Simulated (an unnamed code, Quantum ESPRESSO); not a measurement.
# Quantum ESPRESSO and the unnamed code on the carriers of LaP (invented, zincblende type), part 4 of 5

Aim: do two plane-wave programs agree on the gap, masses and deformation potentials of LaP (invented, zincblende type)?

Quantum ESPRESSO 7.5 and the unnamed code; DFT PBE, scalar-relativistic, plane waves, SSSP efficiency pseudopotentials (the session's first sound run).

So far, gap (eV): step 4 (effective masses, Quantum ESPRESSO) 1.52. Also hole density-of-states mass at 300 K (m_e): step 5 (transport from the interpolated bands, Quantum ESPRESSO) 8.58.

## 7. Zone-centre phonons and dielectric response, Quantum ESPRESSO

The response to fields and displacements at Γ gives ε∞, the Born charges and the optical modes.

This step: DFT PBE, scalar-relativistic, plane waves, SSSP efficiency pseudopotentials (Quantum ESPRESSO 7.5).

ph.in

```
phonons
&inputph
   prefix = 'x'
   outdir = './tmp'
   fildyn = 'g.dyn'
   tr2_ph = 1.0d-16
   epsil = .true.
/
0.000000000 0.000000000 0.000000000
```

scf.in

```
&control
   calculation = 'scf'
   prefix = 'x'
   outdir = './tmp'
   pseudo_dir = './pseudo'
   tprnfor = .true.
   tstress = .true.
/
&system
   ibrav = 0
   nat = 2
   ntyp = 2
   ecutwfc = 45.0
   ecutrho = 360.0
   occupations = 'fixed'
   nbnd = 10
/
&electrons
   conv_thr = 1.0d-12
   mixing_beta = 0.7
   electron_maxstep = 100
/
ATOMIC_SPECIES
 La    138.9055  La.upf
 P      30.9738  P.upf
CELL_PARAMETERS angstrom
     0.000000000    3.314204307    3.314204307
     3.314204307    0.000000000    3.314204307
     3.314204307    3.314204307    0.000000000
ATOMIC_POSITIONS crystal
 La     0.000000000   0.000000000   0.000000000
 P      0.250000000   0.250000000   0.250000000
K_POINTS automatic
 6 6 6 0 0 0
```

On the command line:

```console
OMP_NUM_THREADS=1 mpirun -n 4 ph.x -nk 4 -in ph.in > ph.out
```

Numbers of over 12 decimals in the logs are rounded to 6 here.

The log of the run:

```text
[banner, memory and clock lines left out]
Program PHONON v.7.5

     ./tmp/x.save/

     file La.upf: wavefunction(s)  6S 0P 5D 0D 4F 0F renormalized

     IMPORTANT: XC functional enforced from input :
     Exchange-correlation= PBE
                           (   1   4   3   4   0   0   0)
     Any further DFT definition will be discarded
     Please, verify this is what you really want

     G-vector sticks info

     negative rho (up, down):  8.813E-05 0.000E+00
     Reading collected, re-writing distributed wavefunctions in ./tmp/

     Number and degeneracy of irreps per q-point
       N         xq(1)         xq(2)         xq(3)   N irreps
       1   0.000000000   0.000000000   0.000000000       2
        3   3

     Calculation of q =    0.0000000   0.0000000   0.0000000

     phonons

     bravais-lattice index     =            0
     lattice parameter (alat)  =       8.8571  a.u.
     unit-cell volume          =     491.3200 (a.u.)^3
     number of atoms/cell      =            2
     number of atomic types    =            2
     kinetic-energy cut-off    =      45.0000  Ry
     charge density cut-off    =     360.0000  Ry
     convergence threshold     =      1.0E-16
     beta                      =       0.7000
     number of iterations used =            4
     Exchange-correlation= PBE
                           (   1   4   3   4   0   0   0)

     celldm(1)=    8.85713  celldm(2)=    0.00000  celldm(3)=    0.00000
     celldm(4)=    0.00000  celldm(5)=    0.00000  celldm(6)=    0.00000

     crystal axes: (cart. coord. in units of alat)
               a(1) = (  0.0000  0.7071  0.7071 )
               a(2) = (  0.7071  0.0000  0.7071 )
               a(3) = (  0.7071  0.7071  0.0000 )

     reciprocal axes: (cart. coord. in units 2 pi/alat)
               b(1) = ( -0.7071  0.7071  0.7071 )
               b(2) = (  0.7071 -0.7071  0.7071 )
               b(3) = (  0.7071  0.7071 -0.7071 )

     Atoms inside the unit cell:

     Cartesian axes

     site n.  atom      mass           positions (alat units)
        1  La    138.9055   tau(    1) = (    0.00000    0.00000    0.00000  )
        2  P      30.9738   tau(    2) = (    0.35355    0.35355    0.35355  )

     Computing dynamical matrix for
                    q = (   0.0000000   0.0000000   0.0000000 )

     25 Sym.Ops. (with q -> -q+G )

     G cutoff =  715.3672  (  56833 G-vectors)     FFT grid: ( 54, 54, 54)
     G cutoff =  357.6836  (  19987 G-vectors)  smooth grid: ( 40, 40, 40)
     number of k points=    16
                       cart. coord. in units 2pi/alat
        k(    1) = (   0.0000000   0.0000000   0.0000000), wk =   0.0092593
        k(    2) = (   0.1178511   0.1178511  -0.1178511), wk =   0.0740741
        k(    3) = (   0.2357023   0.2357023  -0.2357023), wk =   0.0740741
        k(    4) = (  -0.3535534  -0.3535534   0.3535534), wk =   0.0370370
        k(    5) = (   0.2357023   0.0000000  -0.0000000), wk =   0.0555556
        k(    6) = (   0.3535534   0.1178511  -0.1178511), wk =   0.2222222
        k(    7) = (  -0.2357023  -0.4714045   0.4714045), wk =   0.2222222
        k(    8) = (  -0.1178511  -0.3535534   0.3535534), wk =   0.2222222
        k(    9) = (   0.0000000  -0.2357023   0.2357023), wk =   0.1111111
        k(   10) = (   0.4714045   0.0000000  -0.0000000), wk =   0.0555556
        k(   11) = (  -0.1178511  -0.5892557   0.5892557), wk =   0.2222222
        k(   12) = (  -0.0000000  -0.4714045   0.4714045), wk =   0.1111111
        k(   13) = (  -0.7071068   0.0000000   0.0000000), wk =   0.0277778
        k(   14) = (  -0.2357023  -0.4714045   0.7071068), wk =   0.2222222
        k(   15) = (  -0.1178511  -0.3535534   0.5892557), wk =   0.2222222
        k(   16) = (  -0.7071068   0.2357023   0.0000000), wk =   0.1111111

     PseudoPot. # 1 for La read from file:
     ./pseudo/La.upf
     Pseudo is Projector augmented-wave + core cor, Zval = 11.0
     Shape of augmentation charge: BESSEL
     Using radial grid of 1101 points,  8 beta functions with:
                l(1) =   0
                l(2) =   0
                l(3) =   1
                l(4) =   1
                l(5) =   2
                l(6) =   2
                l(7) =   3
                l(8) =   3
     Q(r) pseudized with 0 coefficients

     PseudoPot. # 2 for P  read from file:
     ./pseudo/P.upf
     Pseudo is Ultrasoft + core correction, Zval =  5.0
     Using radial grid of 1147 points,  6 beta functions with:
                l(1) =   0
                l(2) =   0
                l(3) =   1
                l(4) =   1
                l(5) =   2
                l(6) =   2
     Q(r) pseudized with 0 coefficients

     Mode symmetry, T_d (-43m)  point group:

     Electric field:
     Dielectric constant
     Born effective charges as d Force / d E

     Atomic displacements:
     There are    2 irreducible representations

     Representation     1      3 modes -  To be done

     Representation     2      3 modes -  To be done

     Alpha used in Ewald sum =   2.8000

     negative rho (up, down):  8.813E-05 0.000E+00

     Electric Fields Calculation

      thresh= 1.000E-02 alpha_mix =  0.700 |ddv_scf|^2 =  3.307E-07

      thresh= 5.750E-05 alpha_mix =  0.700 |ddv_scf|^2 =  8.056E-08

      thresh= 2.838E-05 alpha_mix =  0.700 |ddv_scf|^2 =  1.143E-09

      thresh= 3.380E-06 alpha_mix =  0.700 |ddv_scf|^2 =  1.819E-10

      thresh= 1.349E-06 alpha_mix =  0.700 |ddv_scf|^2 =  8.809E-13

      thresh= 9.386E-08 alpha_mix =  0.700 |ddv_scf|^2 =  2.726E-14

      thresh= 1.651E-08 alpha_mix =  0.700 |ddv_scf|^2 =  7.623E-16

      thresh= 2.761E-09 alpha_mix =  0.700 |ddv_scf|^2 =  2.227E-17

     End of electric fields calculation

          Dielectric constant in cartesian axis

          (       7.948680244      -0.000000000       0.000000000 )
          (       0.000000000       7.948680244       0.000000000 )
          (      -0.000000000       0.000000000       7.948680244 )

          Effective charges (d Force / dE) in cartesian axis without acoustic sum rule applied (asr)

           atom    1  La    Mean Z*:        3.23088
      Ex  (        3.23088       -0.00000       -0.00000 )
      Ey  (       -0.00000        3.23088       -0.00000 )
      Ez  (       -0.00000       -0.00000        3.23088 )
           atom    2  P     Mean Z*:       -3.22388
      Ex  (       -3.22388       -0.00000       -0.00000 )
      Ey  (        0.00000       -3.22388       -0.00000 )
      Ez  (       -0.00000       -0.00000       -3.22388 )

          Effective charges Sum: Mean:        0.00700
              0.00700       -0.00000       -0.00000
             -0.00000        0.00700       -0.00000
             -0.00000       -0.00000        0.00700

          Effective charges (d Force / dE) in cartesian axis with asr applied:
           atom    1  La    Mean Z*:        3.22738
      E*x (        3.22738        0.00000       -0.00000 )
      E*y (       -0.00000        3.22738        0.00000 )
      E*z (       -0.00000        0.00000        3.22738 )
           atom    2  P     Mean Z*:       -3.22738
      E*x (       -3.22738       -0.00000        0.00000 )
      E*y (        0.00000       -3.22738       -0.00000 )
      E*z (        0.00000       -0.00000       -3.22738 )

     Representation #   1 modes #   1   2   3

     Self-consistent Calculation

      thresh= 1.000E-02 alpha_mix =  0.700 |ddv_scf|^2 =  4.714E-08

      thresh= 2.171E-05 alpha_mix =  0.700 |ddv_scf|^2 =  1.340E-08

      thresh= 1.157E-05 alpha_mix =  0.700 |ddv_scf|^2 =  4.237E-11

      thresh= 6.509E-07 alpha_mix =  0.700 |ddv_scf|^2 =  3.342E-12

      thresh= 1.828E-07 alpha_mix =  0.700 |ddv_scf|^2 =  1.717E-14

      thresh= 1.310E-08 alpha_mix =  0.700 |ddv_scf|^2 =  3.519E-16

      thresh= 1.876E-09 alpha_mix =  0.700 |ddv_scf|^2 =  1.201E-17

     End of self-consistent calculation

     Convergence has been achieved

     Representation #   2 modes #   4   5   6

     Self-consistent Calculation

      thresh= 1.000E-02 alpha_mix =  0.700 |ddv_scf|^2 =  1.929E-07

      thresh= 4.392E-05 alpha_mix =  0.700 |ddv_scf|^2 =  4.296E-08

      thresh= 2.073E-05 alpha_mix =  0.700 |ddv_scf|^2 =  2.909E-10

      thresh= 1.706E-06 alpha_mix =  0.700 |ddv_scf|^2 =  1.293E-11

      thresh= 3.596E-07 alpha_mix =  0.700 |ddv_scf|^2 =  1.277E-13

      thresh= 3.574E-08 alpha_mix =  0.700 |ddv_scf|^2 =  2.193E-15

      thresh= 4.683E-09 alpha_mix =  0.700 |ddv_scf|^2 =  7.631E-17

     End of self-consistent calculation

     Convergence has been achieved

     Number of q in the star =    1
     List of q in the star:
          1   0.000000000   0.000000000   0.000000000

          Dielectric constant in cartesian axis

          (       7.948680244      -0.000000000       0.000000000 )
          (       0.000000000       7.948680244       0.000000000 )
          (      -0.000000000       0.000000000       7.948680244 )

          Effective charges (d Force / dE) in cartesian axis without acoustic sum rule applied (asr)

           atom    1  La    Mean Z*:        3.23088
      Ex  (        3.23088       -0.00000       -0.00000 )
      Ey  (       -0.00000        3.23088       -0.00000 )
      Ez  (       -0.00000       -0.00000        3.23088 )
           atom    2  P     Mean Z*:       -3.22388
      Ex  (       -3.22388       -0.00000       -0.00000 )
      Ey  (        0.00000       -3.22388       -0.00000 )
      Ez  (       -0.00000       -0.00000       -3.22388 )

          Effective charges Sum: Mean:        0.00700
              0.00700       -0.00000       -0.00000
             -0.00000        0.00700       -0.00000
             -0.00000       -0.00000        0.00700

          Effective charges (d Force / dE) in cartesian axis with asr applied:
           atom    1  La    Mean Z*:        3.22738
      E*x (        3.22738        0.00000       -0.00000 )
      E*y (       -0.00000        3.22738        0.00000 )
      E*z (       -0.00000        0.00000        3.22738 )
           atom    2  P     Mean Z*:       -3.22738
      E*x (       -3.22738       -0.00000        0.00000 )
      E*y (        0.00000       -3.22738       -0.00000 )
      E*z (        0.00000       -0.00000       -3.22738 )

     Diagonalizing the dynamical matrix

     q = (    0.000000000   0.000000000   0.000000000 )

 **************************************************************************
     freq (    1) =      -0.053209 [THz] =      -1.774863 [cm-1]
     freq (    2) =      -0.053209 [THz] =      -1.774863 [cm-1]
     freq (    3) =      -0.053209 [THz] =      -1.774863 [cm-1]
     freq (    4) =       6.882234 [THz] =     229.566626 [cm-1]
     freq (    5) =       6.882234 [THz] =     229.566626 [cm-1]
     freq (    6) =       6.882234 [THz] =     229.566626 [cm-1]
 **************************************************************************

     Mode symmetry, T_d (-43m)  point group:

     freq (   1-   3) =         -1.8  [cm-1]   --> T_2  G_15 P_4   I+R
     freq (   4-   6) =        229.6  [cm-1]   --> T_2  G_15 P_4   I+R
```

Numbers from this step:

| Property | Result |
| --- | --- |
| Γ frequencies | -1.77, -1.77, -1.77, 229.6, 229.6, 229.6 cm⁻¹ (negative: imaginary), no sum rule, no LO-TO term |
| Γ symmetry | T_2 G_15 P_4 I+R, T_2 G_15 P_4 I+R, T_2 G_15 P_4 I+R, T_2 G_15 P_4 I+R, T_2 G_15 P_4 I+R, T_2 G_15 P_4 I+R |

ε∞:

```
7.95 0.00 0.00
0.00 7.95 0.00
0.00 0.00 7.95
```

Born charge (rows field, columns displacement), before the sum rule (e), principal values of the symmetric part by kind of site:

```
atom  atoms with these values    low  middle   high   mean
 La1                        1   3.23    3.23   3.23   3.23
  P2                        1  -3.22   -3.22  -3.22  -3.22
```

In full for La1:

```
3.23 0.00 0.00
0.00 3.23 0.00
0.00 0.00 3.23
```

Normalised displacements of the dynamical-matrix file; no sum rule. Modes at Γ, with each element's share of the kinetic energy:

```
mode  frequency (cm⁻¹)          symmetry  La %  P %
   1              -1.8  T_2 G_15 P_4 I+R    82   18
   2              -1.8  T_2 G_15 P_4 I+R    82   18
   3              -1.8  T_2 G_15 P_4 I+R    82   18
   4             229.6  T_2 G_15 P_4 I+R    18   82
   5             229.6  T_2 G_15 P_4 I+R    18   82
   6             229.6  T_2 G_15 P_4 I+R    18   82
```

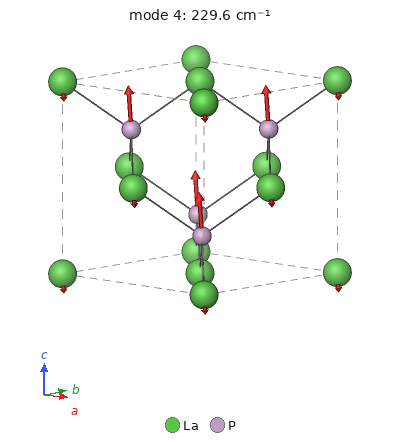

Displacement patterns of mode 4 at Γ; arrows are exaggerated. Bonds to atoms that aren't drawn are left out. Some periodic images of atoms are drawn too.

## 8. Modes, infrared intensities and the static constant, Quantum ESPRESSO

The dynamical matrix is diagonalised with the sum rule, and the modes' dipoles give the ionic part of the static constant.

dynmat.in

```
&input
   fildyn = 'g.dyn'
   asr = 'simple'
   fileig = 'dynmat.eig'
   lperm = .true.
/
```

On the command line:

```console
dynmat.x -in dynmat.in > dynmat.out
```

The log of the run:

```text
[banner, memory and clock lines left out]
Program DYNMAT v.7.5

     Reading Dynamical Matrix from file g.dyn
     ...Force constants read
     ...epsilon and Z* read
     A direction for q was not specified:TO-LO splitting will be absent

     Polarizability (A^3 units)
     multiply by 0.301548 for Clausius-Mossotti correction
        40.258750    0.000000   -0.000000
        -0.000000   40.258750    0.000000
         0.000000    0.000000   40.258750

     IR activities are in (D/A)^2/amu units

# mode   [cm-1]    [THz]      IR
    1     -0.00   -0.0000    0.0000
    2      0.00    0.0000    0.0000
    3      0.00    0.0000    0.0000
    4    229.59    6.8828    9.4885
    5    229.59    6.8828    9.4885
    6    229.59    6.8828    9.4885

Electronic dielectric permittivity tensor (relative, adimensional)
         7.948680    0.000000   -0.000000
        -0.000000    7.948680    0.000000
         0.000000    0.000000    7.948680

 ... with zone-center polar mode contributions
        13.222085   -0.000000    0.000000
        -0.000000   13.222085   -0.000000
         0.000000   -0.000000   13.222085
```

This step gave:

```yaml
frequencies: 0, 0, 0, 229.6, 229.6, 229.6 cm⁻¹
```

Unit eigenvectors of the mass-weighted matrix after the sum rule; no LO-TO term. Modes at Γ, with each element's share of the kinetic energy:

```
mode  frequency (cm⁻¹)          symmetry  La %  P %
   1               0.0  T_2 G_15 P_4 I+R    82   18
   2               0.0  T_2 G_15 P_4 I+R    82   18
   3               0.0  T_2 G_15 P_4 I+R    82   18
   4             229.6  T_2 G_15 P_4 I+R    18   82
   5             229.6  T_2 G_15 P_4 I+R    18   82
   6             229.6  T_2 G_15 P_4 I+R    18   82
```

Each mode apart, no LO-TO term. Lines of the infrared spectrum (strongest = 100):

```
position (cm⁻¹)  lines merged             label  IR intensity, relative
            230             3  T_2 G_15 P_4 I+R                     100
```

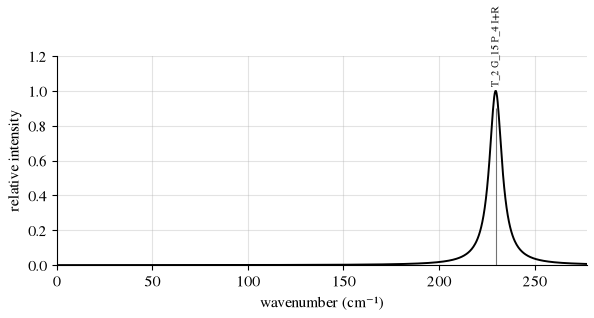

The infrared spectrum, broadened with Lorentzians of width 8 cm⁻¹; bars mark the lines.

ε₀ (ions relaxed, fixed cell):

```
13.22  0.00  0.00
 0.00 13.22  0.00
 0.00  0.00 13.22
```

## 9. Bands over the whole zone, the unnamed code

This step: DFT PBE, scalar-relativistic, plane waves, PAW; PAW set soft_1 (unnamed code).

input.yaml

```yaml
crystal:
  lattice:
    - [0.0, 3.314204307, 3.314204307]
    - [3.314204307, 0.0, 3.314204307]
    - [3.314204307, 3.314204307, 0.0]
  atoms:
    - { symbol: La, position: [0.0, 0.0, 0.0] }
    - { symbol: P, position: [0.25, 0.25, 0.25] }
kpoints:
  mp_grid: { grid: [6, 6, 6] }
  band_path:
    path:
      - [[0.0, 0.0, 0.0], [-0.5, -0.5, 0.0], [-0.375, -0.375, 0.25]]
      - [[-0.375, 0.0, 0.375], [0.0, 0.0, 0.0], [0.0, 0.0, 0.5], [-0.5, -0.25, 0.25], [-0.5, -0.5, 0.0]]
    npoints: 8
hamiltonian:
  xc: pbe
  pseudopotentials: { kind: paw, paw: { folder: soft_1 } }
scf:
  occupations: { method: gaussian, width: 0.01 }
  n_extra_bands: 8
output:
  eigenvalues: true
  boltztrap: { nscf_kmesh: [18, 18, 18] }
checkpoint:
  read: start.run
  write: ck
  compress: false
  write_wavefunctions: false
  write_every: 100000
```

On the command line:

```console
dft run input.yaml --threads 4 --pin off --max-ram 9216MiB --backend cpu --events-out ev --progress --plain --runs-dir out
```

The log of the run:

```text
Warning: checkpoint.read: basis.xc_grid differs: saved 2, current 1 (points along each axis for each point of the dense box; where the key is left out runs that use forces, runs that use the stress, dielectric runs by a finite field, finite-displacement phonons, runs of phonons.displacement_patterns under a GGA or a meta-GGA, phonons by method: dfpt, dielectric runs by the response, runs on support functions, runs on [...]
[...]
--- Band table (eV; the first three rows and the last of 16) ---
  k-point 0: bands = [... 4 lower, -2.7802, 4.3782, 4.3782, 4.3782, 7.3472, 8.3915, 8.3915, 8.3915, ... 4 higher]
  k-point 1: bands = [... 4 lower, -2.6268, 4.2331, 4.4900, 4.4900, 7.7412, 8.2644, 8.2644, 8.3696, ... 4 higher]
  k-point 2: bands = [... 4 lower, -2.3479, 4.2940, 4.6882, 4.6882, 8.0250, 8.1955, 8.1955, 8.3257, ... 4 higher]
  k-point 15: bands = [... 4 lower, -2.0216, 4.1089, 5.0505, 5.5992, 7.1508, 8.1268, 8.2894, 8.3846, ... 4 higher]
[key lines of the parts left out:]
SCF converged after 2 iterations
Free energy (F): -7008.248761 eV
Fermi energy:    6.375025 eV
```

Elapsed: 2.5 s, on 4 threads; peak memory 0.47 GiB; 9.1 s of CPU time.

Numbers from this step:

```yaml
free_energy: -7008.2488 eV
energy_per_atom: -3504.1244 eV
volume_per_atom: 36.40 Å³/atom
gap_on_the_ground_state_mesh: 1.552 eV
direct_gap_on_the_ground_state_mesh: 1.552 eV
```

Electronic bands along the path, in eV, zero at the Fermi level of the run; v1 is the highest filled band, c1 the lowest empty one:

```
    point     v3     v2     v1    c1    c2    c3    c4
        Γ  -2.00  -2.00  -2.00  0.97  2.02  2.02  2.02
        X  -2.66  -0.78  -0.78  0.85  1.77  1.94  2.03
        U  -2.26  -1.14  -1.04  0.76  1.86  1.86  2.02
jump to K  -2.26  -1.14  -1.04  0.76  1.86  1.86  2.02
        Γ  -2.00  -2.00  -2.00  0.97  2.02  2.02  2.02
        L  -1.86  -1.61  -1.61  1.66  1.84  1.87  1.87
        W  -1.90  -1.74  -0.77  0.75  1.75  1.91  2.00
        X  -2.66  -0.78  -0.78  0.85  1.77  1.94  2.03
```

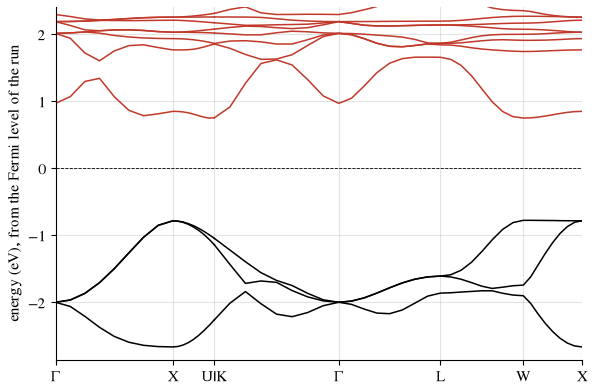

Electronic bands along the path; lines of filled and empty bands in two colours.

The path shows a direct gap of 1.53 eV (valence top at W, conduction bottom at W).

[end of part 4 of 5]

[Launcher and loader lines and one remark on files are left out of these logs.]

[Logs are printed without paths, hosts, clocks, repeated set-up lines and the standing remarks that a program may print on its own settings, such as how far it seeks lower states.]

[Hosts, paths, dates, database ids (printed as entryN), source tags and the programs' standing remarks are cut or masked in the printed files.]
